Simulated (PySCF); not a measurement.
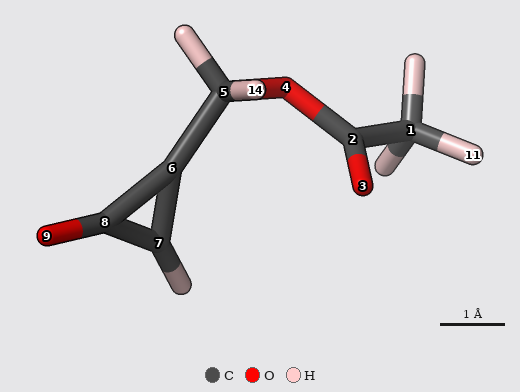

*The structure (stick view, seen at a tilt; atoms are numbered from 1 in the order of the input).*

# C$_{6}$H$_{6}$O$_{3}$: spin–spin coupling calculation

System: C$_{6}$H$_{6}$O$_{3}$.
Method: BLYP/STO-3G indirect spin-spin coupling, non-relativistic, gas phase (PySCF 2.14.0).

The geometry comes from this level: GFN2-xTB. Figures and captions count atoms from 1; the log counts them from 0 in places.

## The input
```
{"job": {"kind": "j", "xc": "BLYP", "basis": "STO-3G"}, "charge": 0, "multiplicity": 1}
C     -2.640119    -0.249906    -0.456777
C     -1.223033     0.153564    -0.751192
O     -0.632132    -0.042403    -1.777325
O     -0.675452     0.778549     0.307740
C      0.685539     1.182072     0.172471
C      1.629834     0.060343     0.242249
C      1.761846    -1.284827     0.320774
C      2.952545    -0.508684     0.247743
O      4.134398    -0.374472     0.220275
H     -2.628147    -1.160876     0.138673
H     -3.166771    -0.441024    -1.386647
H     -3.137351     0.526608     0.116780
H      0.869730     1.888746     0.986603
H      0.826677     1.692730    -0.790632
H      1.238020    -2.212431     0.376045
```

The first line tells a small driver script what to run in PySCF; the rest is the geometry in Å.

Machine: 1 CPU thread, shared host.

Run as:
```bash
OMP_NUM_THREADS=1 python <driver script> task.json out
```

## What the program printed
```
coarse grid: 13496 points
cycle   1  E = -451.3444538648  dE =  2.105e+00  |g| = 1.010e+00  |ddm| = 5.601e+00
cycle   2  E = -446.3705951978  dE =  4.974e+00  |g| = 3.794e+00  |ddm| = 5.719e+00
cycle   3  E = -451.4031666186  dE = -5.033e+00  |g| = 9.774e-01  |ddm| = 5.216e+00
cycle   4  E = -451.6565104350  dE = -2.533e-01  |g| = 3.102e-01  |ddm| = 1.396e+00
cycle   5  E = -451.6647236071  dE = -8.213e-03  |g| = 2.625e-01  |ddm| = 6.662e-01
cycle   6  E = -451.6829086261  dE = -1.819e-02  |g| = 7.944e-02  |ddm| = 3.930e-01
cycle   7  E = -451.6847910962  dE = -1.882e-03  |g| = 1.321e-02  |ddm| = 1.053e-01
cycle   8  E = -451.6848393501  dE = -4.825e-05  |g| = 5.681e-03  |ddm| = 2.347e-02
cycle   9  E = -451.6848455280  dE = -6.178e-06  |g| = 3.587e-03  |ddm| = 8.527e-03
cycle  10  E = -451.6848491603  dE = -3.632e-06  |g| = 9.817e-04  |ddm| = 5.601e-03
final grid: 133104 points
cycle  11  E = -451.6178269780  dE =  1.789e-05  |g| = 1.167e-02  |ddm| = 2.622e-02
cycle  12  E = -451.6175932000  dE =  2.338e-04  |g| = 3.085e-02  |ddm| = 5.078e-02
cycle  13  E = -451.6178608153  dE = -2.676e-04  |g| = 4.269e-03  |ddm| = 3.973e-02
cycle  14  E = -451.6178660752  dE = -5.260e-06  |g| = 8.349e-04  |ddm| = 5.993e-03
cycle  15  E = -451.6178662446  dE = -1.694e-07  |g| = 3.973e-04  |ddm| = 1.441e-03
cycle  16  E = -451.6178662884  dE = -4.382e-08  |g| = 7.548e-05  |ddm| = 5.092e-04
cycle  17  E = -451.6178662898  dE = -1.467e-09  |g| = 2.418e-05  |ddm| = 1.098e-04
cycle  18  E = -451.6178662900  dE = -1.580e-10  |g| = 8.531e-06  |ddm| = 3.935e-05
```

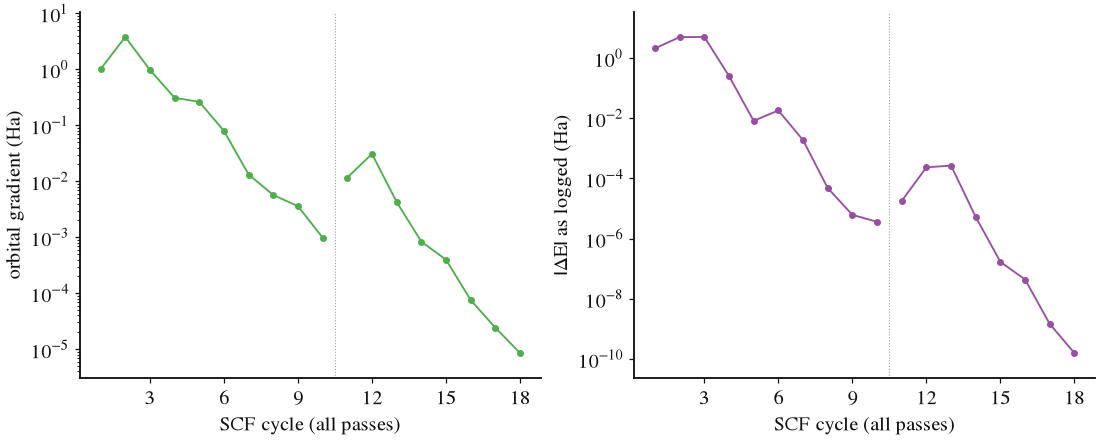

*Convergence of the self-consistent field: orbital gradient and size of the energy change against the SCF cycle. The dotted line marks the change from a coarse to the final integration grid.*

The first 10 cycles use a coarse grid, the final grid takes over at cycle 11, and the field converges after 18 cycles in all.

```
converged SCF energy = -451.6178662900

Indirect spin-spin couplings (Hz)
  i      j    bonds     total        FC       PSO       DSO        SD
  0 C    9 H    1    101.971   101.194    -0.031     0.808         -
  0 C   10 H    1    108.818   108.107    -0.081     0.791         -
  0 C   11 H    1    103.583   102.834    -0.064     0.813         -
  0 C   12 H    4     -0.320    -0.030     0.035    -0.325         -
  0 C   13 H    4     -0.648    -0.365     0.022    -0.306         -
  1 C    9 H    2     -5.251    -5.536     0.127     0.158         -
  1 C   10 H    2     -3.571    -3.634    -0.033     0.096         -
  1 C   11 H    2     -4.850    -5.030     0.065     0.116         -
  1 C   12 H    3      4.033     4.521     0.005    -0.494         -
  1 C   13 H    3      0.936     1.163    -0.351     0.125         -
  2 O    9 H    3     -0.058    -0.475     0.244     0.172         -
  2 O   10 H    3      0.600     0.124     0.473     0.002         -
  2 O   11 H    3      0.213    -0.373     0.316     0.271         -
  2 O   12 H    4      0.299    -0.052     0.123     0.229         -
  3 O    9 H    3      0.958     0.863     0.082     0.013         -
  3 O   10 H    3     -3.147    -3.457     0.074     0.236         -
  3 O   11 H    3      1.062     1.088     0.084    -0.110         -
  3 O   12 H    2     -9.750    -9.367    -0.351    -0.031         -
  3 O   13 H    2     -1.868    -1.664    -0.193    -0.012         -
  3 O   14 H    4     -0.299    -0.301     0.011    -0.009         -
  4 C    9 H    4     -0.483    -0.221     0.022    -0.284         -
  4 C   10 H    4      0.432     0.745     0.051    -0.364         -
  4 C   11 H    4     -0.398    -0.143     0.023    -0.277         -
  4 C   12 H    1    117.360   116.408    -0.203     1.155         -
  4 C   13 H    1    109.389   108.375    -0.211     1.225         -
  4 C   14 H    3      1.102     1.482    -0.127    -0.253         -
  5 C   10 H    5     -0.218    -0.028     0.021    -0.210         -
  5 C   11 H    5     -0.164     0.015     0.011    -0.190         -
  5 C   12 H    2     -4.094    -3.962    -0.200     0.069         -
  5 C   13 H    2     -4.351    -4.304    -0.197     0.150         -
  5 C   14 H    2     -7.857    -5.600    -1.659    -0.597         -
  6 C   11 H    6     -0.187    -0.023    -0.009    -0.156         -
  6 C   12 H    3      4.819     5.357    -0.176    -0.361         -
  6 C   13 H    3      5.065     5.549    -0.163    -0.321         -
  6 C   14 H    1    144.321   145.069    -1.775     1.027         -
  7 C   11 H    6     -0.164    -0.025     0.040    -0.178         -
  7 C   12 H    3     -0.003     0.074    -0.004    -0.073         -
  7 C   13 H    3     -0.030     0.016    -0.005    -0.041         -
  7 C   14 H    2     -3.274    -2.691    -0.036    -0.547         -
  8 O   14 H    3      0.186    -0.183     0.110     0.259         -
  9 H   10 H    2    -13.202   -11.403     0.647    -2.446         -
  9 H   11 H    2    -13.960   -12.279     0.649    -2.330         -
  9 H   12 H    5     -0.900     0.021     0.172    -1.093         -
  9 H   13 H    5     -0.973     0.165     0.264    -1.402         -
  9 H   14 H    7      0.660     0.027    -0.157     0.791         -
 10 H   11 H    2    -11.633    -9.687     0.659    -2.605         -
 10 H   12 H    5     -0.918     0.226     0.252    -1.396         -
 10 H   13 H    5     -0.904    -0.065     0.181    -1.020         -
 10 H   14 H    7     -0.249     0.008     0.070    -0.327         -
 11 H   12 H    5     -0.577     0.025     0.068    -0.671         -
 11 H   13 H    5     -0.744     0.030     0.137    -0.911         -
 11 H   14 H    7     -0.430    -0.003     0.104    -0.531         -
 12 H   13 H    2    -14.804   -13.588     0.471    -1.686         -
 12 H   14 H    4     -2.754    -1.463     0.174    -1.466         -
 13 H   14 H    4     -2.855    -1.627     0.169    -1.398         -
```

## Summary

| quantity | value |
| --- | --- |
| outcome | converged |
| total energy | −451.617866 hartree |
| HOMO | −2.38 eV |
| LUMO | 0.95 eV |
| dipole moment | 2.71 D |
| wall time | 8 s |
| peak memory | 0.37 GiB |

## Notes

Settings chosen away from the usual ones: BLYP/STO-3G.

Hardware: one thread of Arm Neoverse V2. The machine was shared with other jobs.
